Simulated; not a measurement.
# How fast a defect catches a hole: V_Al–O_N in AlN

A pair of an Al vacancy and O on an N site (V_Al–O_N) in AlN (P6₃mc), in a supercell of 96 atoms. It takes up a hole and goes from charge −1 to 0, without light: the energy goes into the lattice (PBE curves).

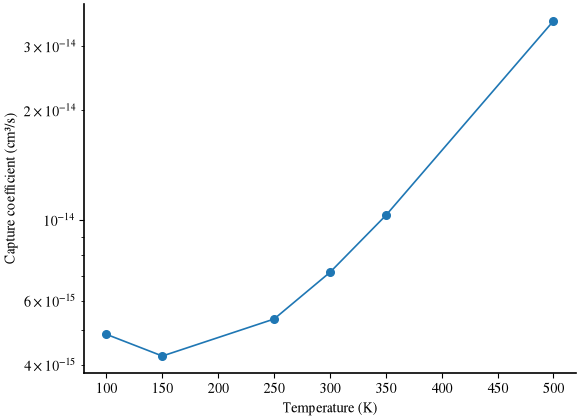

At 300 K the coefficient is 7.2 × 10⁻¹⁵ cm³/s. With 1 × 10¹⁶ such defects per cm³ a free hole would last about 0.014 s if nothing else caught it; capture with light isn't counted. From 100 to 500 K it changes by a factor of 7.3, upwards, as is usual for capture by vibrations. Only one effective coordinate of the defect is counted, no long-range polar vibration of the host. In PBE each capture sets 1.20 eV free, which goes into vibrations; as the gap is too small there, the true figure may well be larger. Such rates depend exponentially on the curves, so errors of a power of ten or more are common, and a semilocal functional misplaces the level.

Values given without a source come from calculations.

Measured cost of this study's runs, whether or not they are used above, all on 4 threads of Arm Neoverse V1, shared host:

| run | level | formula | atoms | charge | k-mesh | cutoff | runs | wall time |
| --- | --- | --- | --- | --- | --- | --- | --- | --- |
| relaxation of atoms | PBE, spin-polarised | Al47N47O | 95 | 0 | 1×1×1 | 420 eV | 1 | 87 s |
| relaxation of atoms | PBE, spin-polarised | Al47N47O | 95 | -1 | 1×1×1 | 420 eV | 1 | 2.8 min |
| relaxation of atoms | PBE | AlN | 48 | 0 | 1×1×2 | 420 eV | 1 | 6.2 s |
| SCF and fields at the nuclei, from a saved state | PBE, spin-polarised | Al47N47O | 95 | 0 | 1×1×1 | 420 eV | 1 | 24 s |
| SCF and fields at the nuclei, from a saved state | PBE, spin-polarised | Al47N47O | 95 | -1 | 1×1×1 | 420 eV | 1 | 25 s |
| SCF, from a saved state | PBE, spin-polarised | Al47N47O | 95 | 0 | 1×1×1 | 420 eV | 6 | 13 to 31 s each |
| SCF | PBE | AlN | 48 | 0 | 1×1×2 | 420 eV | 1 | 4.8 s |
| SCF and bands | PBE | AlN | 4 | 0 | 10×10×6 | 420 eV | 2 | 1.7 to 1.8 s each |
| SCF, from a saved state | PBE, spin-polarised | Al47N47O | 95 | -1 | 1×1×1 | 420 eV | 5 | 12 to 38 s each |
| SCF | PBE, spin-polarised | Al47N47O | 95 | 0 | 1×1×1 | 820 eV | 1 | 92 s |
| SCF, from a saved state | PBE, spin-polarised | Al47N47O | 95 | 0 | 1×1×1 | 820 eV | 4 | 77 to 86 s each |
| SCF and states at listed k-points, from a saved state | PBE | AlN | 4 | 0 | 10×10×6 | 420 eV | 1 | 0.76 s |
| capture-carriers (post-processing) | PBE | Al47N47O | 95 | 0 | – | – | 1 | 0.28 s |

Each time is that of one step. Some steps read the files of earlier runs, which need not all be listed here.
